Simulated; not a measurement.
SiH6O: several calculations on one system

**1. Relaxation**

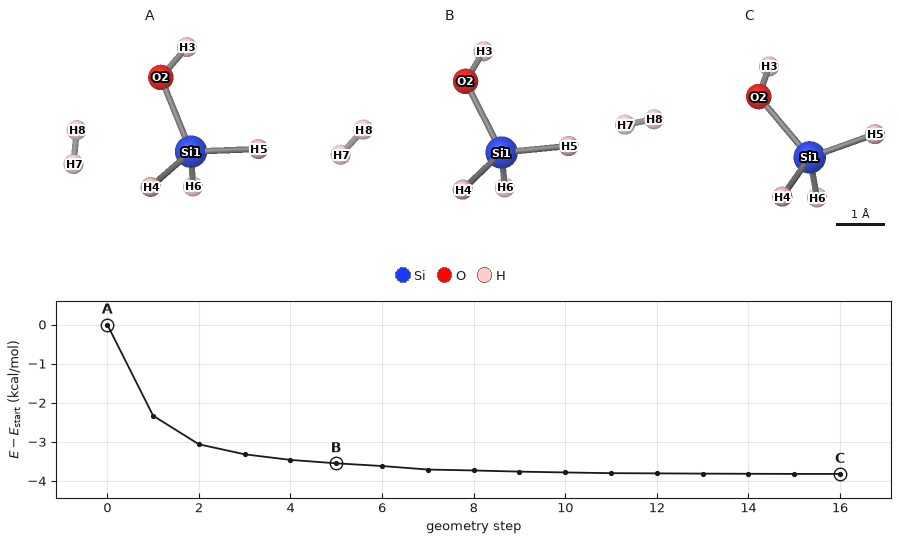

Frames of a relaxation of SiH₆O, marked on the history of the run. A ball-and-stick model, seen at a tilt.

The run was meant to prepare an end point of a later path (reaction) calculation, from a guessed geometry; whether the relaxed structure still is that end point isn't judged here.

These are results of RKS r2SCAN/def2-SVP, not measurements. Settings: no spin polarisation; force threshold 0.03 eV/Å; at most 50 steps.

### Describe the path.

After 16 geometry steps the energy has fallen by 3.82 kcal/mol. Largest force component: 1.5 eV/Å at the start, 0.022 eV/Å at the end. The forces were under the threshold at step 10 (counted from 0), but the run went on from there. H7 moves most after the best rigid fit: 1.44 Å. Largest moves by element: H 1.44 Å, Si 0.45 Å, O 0.41 Å. Some distances before and after: H7–H8 0.717 → 0.761 Å, Si1–O2 1.677 → 1.671 Å. From step 0 to 5: H7 moves most (0.77 Å), energy −3.55 kcal/mol. From step 5 to 16: H7 moves most (0.72 Å), energy −0.27 kcal/mol.

| step | E − E(0), kcal/mol | largest force component, eV/Å |
| --- | --- | --- |
| 0 | 0.00 | 1.4608 |
| 1 | -2.33 | 0.1064 |
| 2 | -3.06 | 0.1040 |
| 3 | -3.32 | 0.1489 |
| 4 | -3.46 | 0.2367 |
| 5 | -3.55 | 0.2489 |
| 6 | -3.62 | 0.1479 |
| 7 | -3.71 | 0.0544 |
| 8 | -3.73 | 0.2232 |
| 9 | -3.76 | 0.1148 |
| 10 | -3.78 | 0.0072 |
| 11 | -3.80 | 0.0353 |
| 12 | -3.80 | 0.0919 |
| 13 | -3.81 | 0.0454 |
| 14 | -3.81 | 0.0057 |
| 15 | -3.82 | 0.0083 |
| 16 | -3.82 | 0.0225 |

Limits of the set-up: the start holds two separate molecules, 2.2 Å apart at their closest, whose relative position is a soft coordinate and is computed without a dispersion correction.

**2. Relaxation**

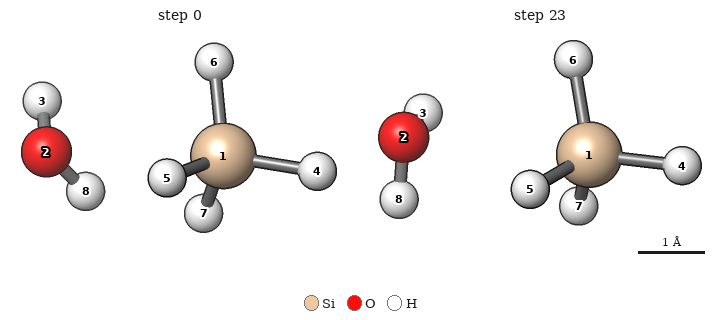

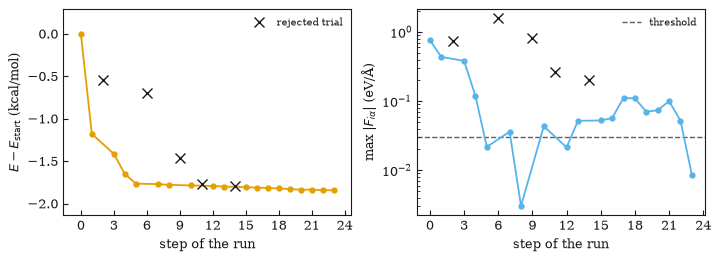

First and last geometry of a relaxation of SiH6O, with the history of the run. Style: ball-and-stick. Shown at a tilt.

The run was meant to prepare an end point of a later path (reaction) calculation, from a guessed geometry; whether the relaxed structure still is that end point isn't judged here.

Method: RKS r2SCAN/def2-SVP. (no spin polarisation; force threshold 0.03 eV/Å; at most 50 steps)

**Did the run converge, and what did it change?**

It converged. The atom that moves furthest after the best rigid fit is H8 (0.78 Å). By element the largest moves are H 0.78 Å, O 0.23 Å, Si 0.09 Å. Some distances before and after: Si1–H7 1.474 → 1.493 Å, O2–H8 0.984 → 0.966 Å. Over 18 accepted moves (23 points after the start) the energy falls by 1.84 kcal/mol. The largest force component goes from 0.77 to 0.0086 eV/Å. The line search rejected the trial steps at points 2, 6, 9, 11, 14 of the run, counted from 0. The forces were under the threshold at step 5 (counted from 0), but the run went on from there. The run took 54 s on 1 thread of Arm Neoverse V1, with other jobs on the host, peak memory 0.12 GiB.

**3. Path**

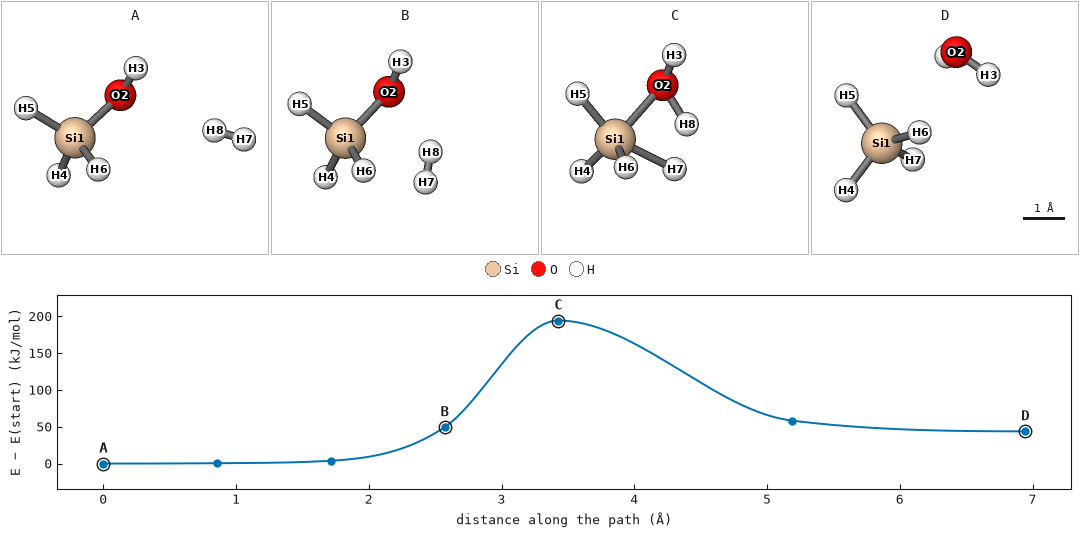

A search for the minimum-energy path of SiH$_{6}$O, made up at the start of SiH₄O and H2 by the nudged elastic band. Images are numbered from 0 (start) to 6 (end). Frames A to D are images 0, 3, 4, 6. The picture is a ball-and-stick view, seen from a free direction.

Method: RKS r2SCAN/def2-SVP. Settings: 5 movable images; climbing image; force threshold 0.03 eV/Å; iteration limit 60; starting path through a guess of the saddle point.

Question: Describe the mechanism and the energy profile.

Answer: Breaking: H7–H8 (0.76 → 1.15 at the top → 2.74 Å), Si1–O2 (1.67 → 1.91 at the top → 3.02 Å). Forming: O2–H8 (2.51 → 1.13 at the top → 0.97 Å), Si1–H7 (4.32 → 1.75 at the top → 1.49 Å). The highest point, image 4, lies 194.2 kJ/mol above the start and 150.5 kJ/mol above the end; the end is at +43.7 kJ/mol relative to the start. The band is converged.

Limits of the set-up: the start holds two separate molecules, 2.5 Å apart at their closest, whose relative position is a soft coordinate and is computed without a dispersion correction.
